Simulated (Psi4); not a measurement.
**TPSS/def2-SVPD (core potential, sweep point 2) run of CH5Sb (SMILES [H][Sb]([H])[CH3])**

Aim: the vertical ionisation energy of CH5Sb at TPSS/def2-SVPD (core potential, sweep point 2), from 2 runs. 

Program for the calculation: Psi4 1.11.

### 1 The structure to begin with

CH5Sb: 7 atoms, total charge 0, spin state singlet. SMILES: `[H][Sb]([H])[CH3]`. Geometry: a GFN2-xTB relaxation, a rough one for these elements and not checked as a minimum.

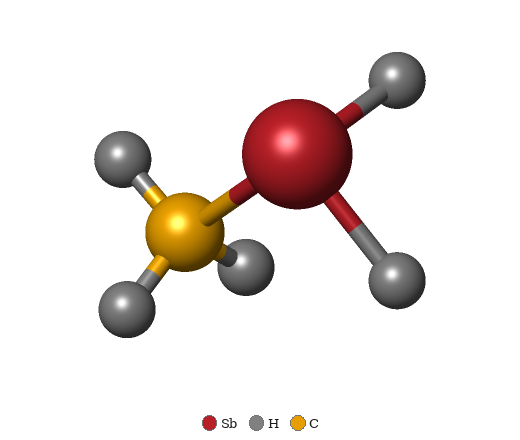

Viewed from a chosen angle; antimony red, hydrogen grey, carbon amber.

### 2 The energy at TPSS/def2-SVPD (core potential, sweep point 2)

ch5sb.inp

```
memory 1.6 GB

molecule {
  0 1
  Sb     0.481680     0.855550     1.018360
  H      1.866950     0.859560     0.037930
  H     -0.182310     2.048230     0.009780
  C     -0.424670    -0.735470    -0.124450
  H      0.063880    -1.674370     0.109640
  H     -0.331280    -0.537570    -1.185660
  H     -1.474250    -0.815930     0.134400
  symmetry c1
}

set basis def2-SVPD
set puream true
set scf_type pk
set dft_radial_points 99
set dft_spherical_points 590

energy('tpss')
```

Launch:

```console
$ psi4 ch5sb.inp ch5sb.out -n 1
```

ch5sb.out:

```text
Psi4 1.11 release

   => Loading Basis Set <=

    Name: DEF2-SVPD
    Role: ORBITAL
    Keyword: BASIS

    !!!  WARNING: ECP capability is in beta. Please check occupations closely.  !!!

         ---------------------------------------------------------
                                   SCF
                              RKS Reference
                        1 Threads,   1525 MiB Core
         ---------------------------------------------------------

  ==> Geometry <==

    Molecular point group: c1
    Full point group: C1

    Geometry (in Angstrom), charge = 0, multiplicity = 1:

[... 94 lines left out ...]
    Weights Tolerance      =       1.00E-15
[... 50 lines left out ...]
   @RKS iter   1:  -280.74995906559536   -1.03789e+00   9.88293e-03 ADIIS/DIIS
[... 2 lines left out ...]
   @RKS iter   4:  -281.22309000722271   -2.29673e-02   1.09283e-03 ADIIS/DIIS
[... 2 lines left out ...]
   @RKS iter   7:  -281.22946854350857   -1.61426e-05   1.10538e-05 DIIS
[... 2 lines left out ...]
  Energy and wave function converged.
[... 36 lines left out ...]
    Nuclear Repulsion Energy =             74.7519635455352045
[... 2 lines left out ...]
    DFT Exchange-Correlation Energy =     -26.5629325533263128
[... 2 lines left out ...]
    Total Energy =                       -281.2294693944427877
[... 1 line left out ...]
Computation Completed

Properties will be evaluated at   0.000000,   0.000000,   0.000000 [a0]

Properties computed using the SCF density matrix

 Multipole Moments:

 ------------------------------------------------------------------------------------
     Multipole            Electronic (a.u.)      Nuclear  (a.u.)        Total (a.u.)
 ------------------------------------------------------------------------------------

 L = 1.  Multiply by 2.5417464519 to convert [e a0] to [Debye]
 Dipole X            :          8.5709060           -8.7122646           -0.1413586
 Dipole Y            :         15.1489843          -15.3930765           -0.2440922
 Dipole Z            :         15.0481392          -15.0715766           -0.0234374
 Magnitude           :                                                    0.2830416

 ------------------------------------------------------------------------------------

	total time  =         23 seconds =       0.38 minutes

    Psi4 run time: 0:00:22.24
```

It took 23 s on 1 thread of Intel Xeon 6975P-C (Granite Rapids), shared host; peak memory 0.86 GiB.

### 3 The doublet cation

job.dat

```
memory 1600 MB

molecule {
  1 2
  Sb     0.481680     0.855550     1.018360
  H      1.866950     0.859560     0.037930
  H     -0.182310     2.048230     0.009780
  C     -0.424670    -0.735470    -0.124450
  H      0.063880    -1.674370     0.109640
  H     -0.331280    -0.537570    -1.185660
  H     -1.474250    -0.815930     0.134400
  symmetry c1
}

set {
  basis                def2-SVPD
  reference            uks
  puream               true
  scf_type             pk
  dft_radial_points    99
  dft_spherical_points 590
  maxiter              150
}

result, w = energy("tpss", return_wfn=True)
```

Launch:

```console
$ psi4 -n 1 job.dat job.out
```

job.out:

```text
Psi4 1.11 release

   => Loading Basis Set <=

    Name: DEF2-SVPD
    Role: ORBITAL
    Keyword: BASIS

    !!!  WARNING: ECP capability is in beta. Please check occupations closely.  !!!

         ---------------------------------------------------------
                                   SCF
                              UKS Reference
                        1 Threads,   1525 MiB Core
         ---------------------------------------------------------

  ==> Geometry <==

    Molecular point group: c1
    Full point group: C1

    Geometry (in Angstrom), charge = 1, multiplicity = 2:

[... 145 lines left out ...]
   @UKS iter   1:  -280.56057679383190   -8.48513e-01   8.48896e-03 DIIS/ADIIS
[... 3 lines left out ...]
   @UKS iter   5:  -280.88770251931902   -4.52947e-03   2.47781e-04 DIIS/ADIIS
[... 3 lines left out ...]
   @UKS iter   9:  -280.88813068687529   -2.72550e-07   2.88233e-06 DIIS
[... 11 lines left out ...]
   @S^2 Expected:                7.500000000E-01
[... 42 lines left out ...]
    Final Occupation by Irrep:
[... 12 lines left out ...]
    Two-Electron Energy =                 284.4838158195098572
[... 3 lines left out ...]
    Total Energy =                       -280.8881307584248361
[... 10 lines left out ...]
Computation Completed

Properties will be evaluated at   0.000000,   0.000000,   0.000000 [a0]

Properties computed using the SCF density matrix

 Multipole Moments:

 ------------------------------------------------------------------------------------
     Multipole            Electronic (a.u.)      Nuclear  (a.u.)        Total (a.u.)
 ------------------------------------------------------------------------------------

 L = 1.  Multiply by 2.5417464519 to convert [e a0] to [Debye]
 Dipole X            :          8.4884515           -8.7122646           -0.2238130
 Dipole Y            :         15.0027369          -15.3930765           -0.3903395
 Dipole Z            :         14.8550245          -15.0715766           -0.2165521
 Magnitude           :                                                    0.4993516

 ------------------------------------------------------------------------------------

	total time  =         35 seconds =       0.58 minutes

    Psi4 run time: 0:00:35.74
```

Wall time 37 s (1 thread of Intel Xeon 6975P-C (Granite Rapids), shared host); peak memory 0.87 GiB.

### 4 Results

Level: TPSS/def2-SVPD (core potential, sweep point 2).

| quantity | value |
| --- | --- |
| singlet CH5Sb: total energy | -281.22947 Eh |
| singlet CH5Sb: dipole moment | 0.72 D |
| singlet CH5Sb: HOMO energy | -6.18 eV |
| singlet CH5Sb: LUMO energy | -0.83 eV |
| singlet CH5Sb: HOMO–LUMO gap | 5.36 eV |
| doublet cation: total energy | -280.88813 Eh |
| doublet cation: HOMO energy (highest over α and β) | -13.68 eV |
| doublet cation: LUMO energy (lowest over α and β) | -12.37 eV |
| doublet cation: ⟨S²⟩ | 0.752 |
| vertical ionisation energy (to the doublet cation) | 9.288 eV |

**Reading.** Removing an electron at fixed nuclei costs 9.29 eV (214 kcal/mol). −ε(HOMO) before ionisation, 6.18 eV, is 3.11 eV below this ionisation energy.
